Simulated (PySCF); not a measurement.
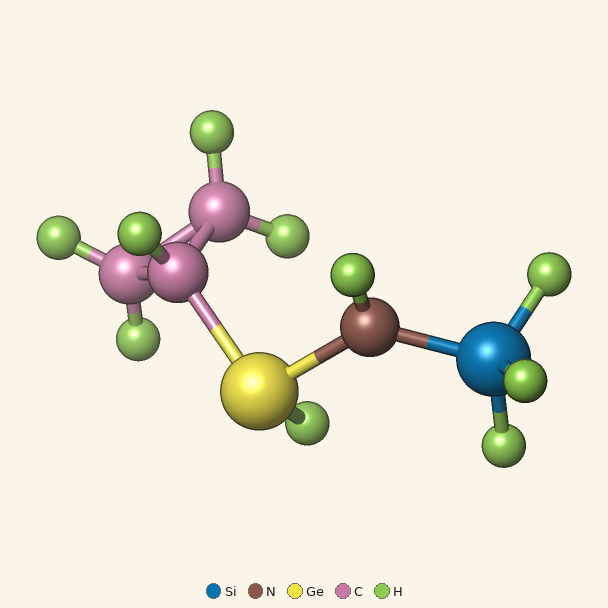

The species is neutral and a spin doublet. Computed geometry: GFN2-xTB optimisation. No frequency run is at hand to confirm it as a minimum. Properties computed with UKS B3LYP, def2-TZVP-core on Ge, pcH-1 on C H N Si, non-relativistic (PySCF 2.14.0).

Predict the main results.

The species is C₃H₁₀GeNSi (`[SiH3][NH][GeH][CH]1CC1`).
- ⟨S²⟩ of the determinant: 0.753
- isotropic g value: 2.00478

The geometry is semi-empirical. Around Ge, Si such bond lengths and angles can be off by a tenth of an ångström or more and by several degrees, and values that hang on the shape move with them.

Time and hardware: the PySCF run behind this (16 atoms in its input) took 3.3 min of wall time on one thread of Arm Neoverse V1, with a peak memory of 1.3 GiB. The host was shared with other jobs.
